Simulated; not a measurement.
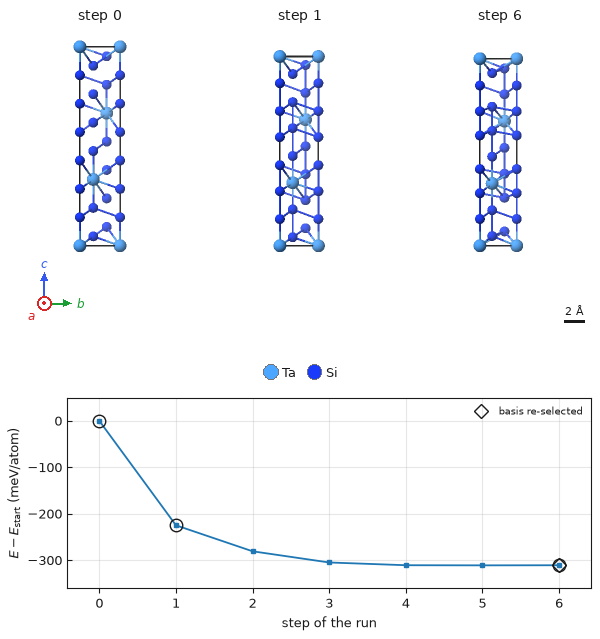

Frames of a relaxation of a crystal of TaSi₆ (a generated structure, set up in R-3m) (coarse preliminary run), marked on the history of the run. A ball-and-stick model of the conventional cell (3 times the calculation's cell), seen along the a axis. Lengths and directions refer to the drawn axes.

Level of theory: DFT PBE, scalar-relativistic, plane waves, PAW.

Input file:
```yaml
crystal:
  lattice:
    - [2.38526501, 1.3771334, 6.81646255]
    - [-2.38526501, 1.3771334, 6.81646255]
    - [0.0, -2.7542668, 6.81646255]
  atoms:
    - { symbol: Ta, position: [0.0, 0.0, 0.0] }
    - { symbol: Si, position: [0.28571429, 0.28571429, 0.28571429] }
    - { symbol: Si, position: [0.57142857, 0.57142857, 0.57142857] }
    - { symbol: Si, position: [0.85714286, 0.85714286, 0.85714286] }
    - { symbol: Si, position: [0.14285714, 0.14285714, 0.14285714] }
    - { symbol: Si, position: [0.42857143, 0.42857143, 0.42857143] }
    - { symbol: Si, position: [0.71428571, 0.71428571, 0.71428571] }
basis:
  ecutwfc: 420
kpoints:
  mp_grid: { grid: [6, 6, 6] }
hamiltonian:
  xc: pbe
scf:
  occupations: { method: gaussian, width: 0.1 }
  lower_state_search: "off"
output:
  forces: true
  stress: true
  eigenvalues: true
relax:
  adjacent_minimum: "off"
  f_tol: 0.04
  max_steps: 70
  cell: { stress_tol: 0.4 }
```

Launched with:
```bash
dft run input.yaml --threads 1 --pin off --max-ram 2560MiB --backend cpu --events-out ev --progress --plain --runs-dir out
```

**What happens along the run?**

The largest moves relative to the cell, 0.35 Å, are those of Si3 and Si6. Si6 goes along −c. Ta stays in place. The volume changes by −21.1 %, with a = b 4.771 → 4.370 Å (−8.4 %), c 20.449 → 19.223 Å (−6.0 %). Some distances before and after: Si3–Si6 2.921 → 3.454 Å, Ta1–Si3 3.373 → 2.924 Å, Si2–Si6 2.921 → 2.481 Å, Si2–Si3 2.921 → 2.567 Å. Among the angles between lasting bonds that change: Ta1–Si6–Ta1 90.0° → 96.7°, Ta1–Si7–Ta1 109.5° → 107.2°. The space group stays R-3m (No. 166). The energy falls by 311 meV per atom in 5 accepted moves (6 points after the start). Largest force component: 0.67 eV/Å at the start, 0.032 eV/Å at the end. The pressure goes from −16.18 to 0.10 GPa. At 1 point the geometry stayed and the basis and grid were re-selected for the new cell (energy shift of 0.2 meV per atom at most each time). Energy changes below include the shifts from bases selected anew. From step 0 to 1: Si atoms move most (0.05 Å), volume −12.7 %, energy −225 meV per atom. From step 1 to 6: Si atoms move most (0.30 Å), volume −9.6 %, energy −85.9 meV per atom.

Time and hardware: the PBE cell relaxation behind this (7 atoms in its input) took 94 s (wall time) on one thread of Arm Neoverse N1, with a peak memory of 0.43 GiB. The host was shared, so the time is rough. The program was a development build.
